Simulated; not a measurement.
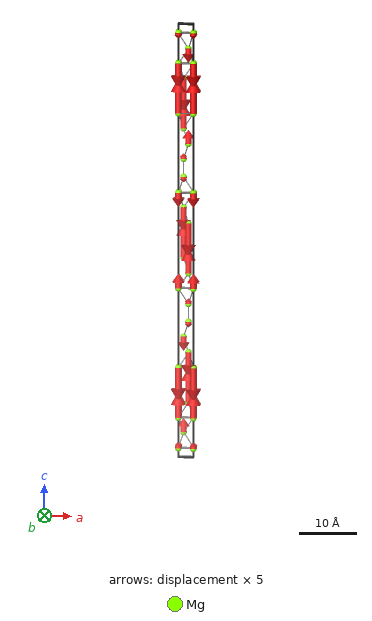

This is a relaxation of crystalline Mg (built on the C_166 type). The starting structure is drawn; red arrows show the displacements (the part carried along by the change of the cell is left out), magnified 5 times.

Style: ball-and-stick. Shown: the conventional cell (3 times the calculation's cell), from a free direction. Lengths and directions refer to the drawn axes.

Case: C type (R-3m, No. 166).

Method: DFT PBE, scalar-relativistic, plane waves, PAW. Set-up: plane-wave cutoff 420 eV; k-point mesh 15 × 15 × 15; occupations gaussian; smearing width 0.1 eV; no spin polarisation; cell and atoms relaxed; force threshold 0.01 eV/Å; at most 80 steps.

**Describe the change and its energy.**

The largest moves relative to the cell, 1.21 Å, are those of Mg atoms. The drawn cell changes as follows: a = b 3.114 → 3.189 Å (+2.4 %), c 77.038 → 63.669 Å (−17.4 %); the volume changes by −13.3 %. Some distances before and after: Mg–Mg 6.332 → 3.177 Å, Mg–Mg 3.216 → 3.049 Å, Mg–Mg 3.296 → 3.181 Å, Mg–Mg 3.114 → 3.189 Å. New bonds form: Mg–Mg (6.33 → 3.18 Å). The space group stays R-3m (No. 166). The energy falls by 80.6 meV per atom in 11 accepted moves (12 points after the start). Largest force component: 0.14 eV/Å at the start, 0.00049 eV/Å at the end. The pressure goes from −0.04 to −0.01 GPa. The SCF was repeated once at an unchanged geometry on a basis and grid sized afresh for the cell, which shifted the energy by 0.1 meV per atom at most. The run took about 26 core-minutes on a shared host.
